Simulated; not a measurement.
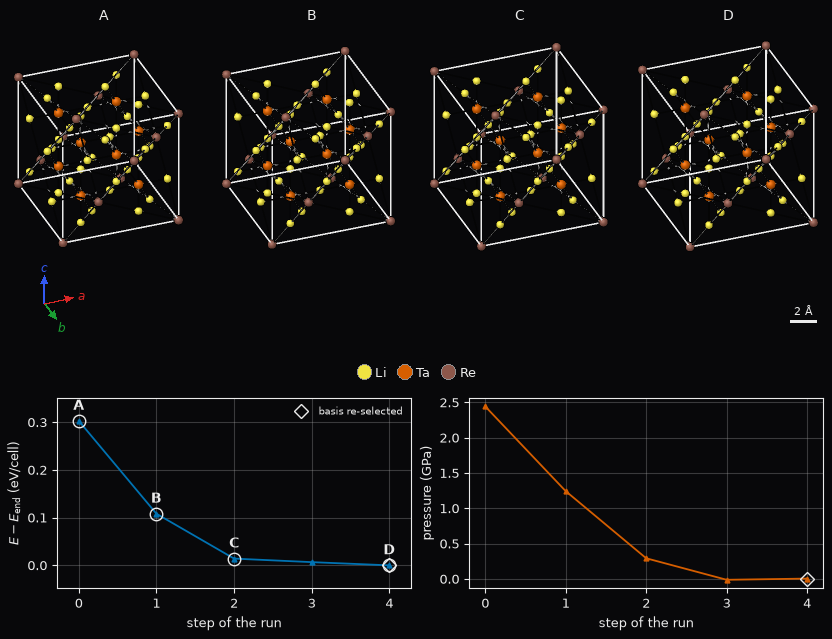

Frames of a relaxation of solid Li6Ta2Re (a generated structure, set up in Fm-3m), marked on the history of the run. Style: ball-and-stick. Shown: the conventional cell (4 times the calculation's cell), from a free direction. Lengths and directions refer to the drawn axes.

All numbers below come from DFT PBE, scalar-relativistic, plane waves, PAW. (plane-wave cutoff 420 eV; k-point mesh 8 × 8 × 8; occupations gaussian; smearing width 0.1 eV; collinear spin; cell and atoms relaxed; force threshold 0.01 eV/Å; at most 80 steps)

Q: Describe the path.

A: After 3 accepted moves (4 points after the start) the energy has fallen by 0.303 eV per cell of the calculation. All forces vanish by symmetry, so only the cell relaxes. Pressure: 2.44 GPa at the start and 0.01 GPa at the end. The SCF was repeated once at an unchanged geometry on a basis and grid sized afresh for the cell, which shifted the energy by 6.7 meV per cell of the calculation at most. No atom moves by more than 0.005 Å relative to the cell. Cell: a = b = c 9.598 → 10.254 Å (+6.8 %). Volume +21.9 %. Near-neighbour distances that change, for instance: Li–Re 3.393 → 3.625 Å, Li–Ta 2.399 → 2.563 Å. The space group stays Fm-3m (No. 225). Cost: 120 s on 1 thread of Intel(R) Xeon(R) 6985P-C CPU @ 2.30GHz (Granite Rapids), with other jobs on the host, peak memory 0.93 GiB. From step 0 to 1: volume +7.9 %, energy −0.195 eV per cell of the calculation. From step 1 to 2: volume +8.9 %, energy −94.1 meV per cell of the calculation. From step 2 to 4: volume +3.8 %, energy −14.2 meV per cell of the calculation.

| step | E − E(0), meV/atom | pressure, GPa | volume, Å³/atom | note |
| --- | --- | --- | --- | --- |
| 0 | 0.00 | 2.44 | 24.559 |  |
| 1 | -21.64 | 1.24 | 26.494 |  |
| 2 | -32.10 | 0.29 | 28.846 |  |
| 3 | -32.92 | -0.01 | 29.946 |  |
| 4 | -33.67 | 0.01 | 29.946 | same geometry, new basis |
